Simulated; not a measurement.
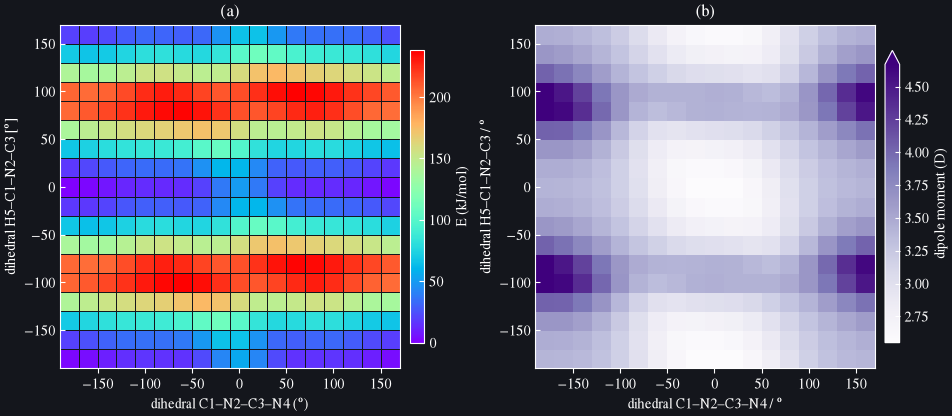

C₂H₄N₂, SMILES C=NC=N. First axis: dihedral C1–N2–C3–N4. Second axis: dihedral H5–C1–N2–C3. Nothing is relaxed (all other coordinates rigid). Grid: 18 × 18 points; 164 points were computed and 160 follow by symmetry. Points are written as (first, second). Energies are in kJ/mol, from the lowest grid point. The dihedral twists a double bond; near 90° a spin-restricted reference is unreliable. All numbers below come from RHF/def2-TZVP.

Panel (a) is the energy and panel (b) the computed dipole moment on the same grid.

Drawn: one coloured cell a grid point.

Question: How does the dipole moment vary over the map, and what is it at the lowest grid point?

Answer: Leaving out the highest fifth of the energies, it runs from 2.55 D at (0°, 0°) to 4.66 D at (−180°, −80°). At the lowest grid point, (−180°, 0°), it is 3.41 D.

```tsv
dihedral H5–C1–N2–C3 ↓, dihedral C1–N2–C3–N4 →	−180	−140	−100	−60	−20	20	60	100	140
160	3.46	3.40	3.21	2.87	2.63	2.59	2.79	3.17	3.42
120	4.04	3.78	3.42	3.17	3.04	2.99	2.99	3.39	3.90
80	4.66	4.36	3.65	3.34	3.43	3.42	3.42	3.64	4.23
40	3.65	3.57	3.23	2.83	2.71	2.76	2.98	3.28	3.52
0	3.41	3.38	3.18	2.81	2.56	2.56	2.81	3.18	3.38
−40	3.65	3.52	3.28	2.98	2.76	2.71	2.83	3.23	3.57
−80	4.66	4.23	3.64	3.42	3.42	3.43	3.34	3.65	4.36
−120	4.04	3.90	3.39	2.99	2.99	3.04	3.17	3.42	3.78
−160	3.46	3.42	3.17	2.79	2.59	2.63	2.87	3.21	3.40
```

The table holds every second grid line.

The run behind this (8 atoms in its input) needed 12 min of wall time on one thread of Arm Neoverse N1. The command was `dft run input.yaml --threads 1 --pin off --max-ram 2560MiB --backend cpu --events-out ev --progress --plain --runs-dir out`. The host was shared, so the time is rough. The program was a development build.
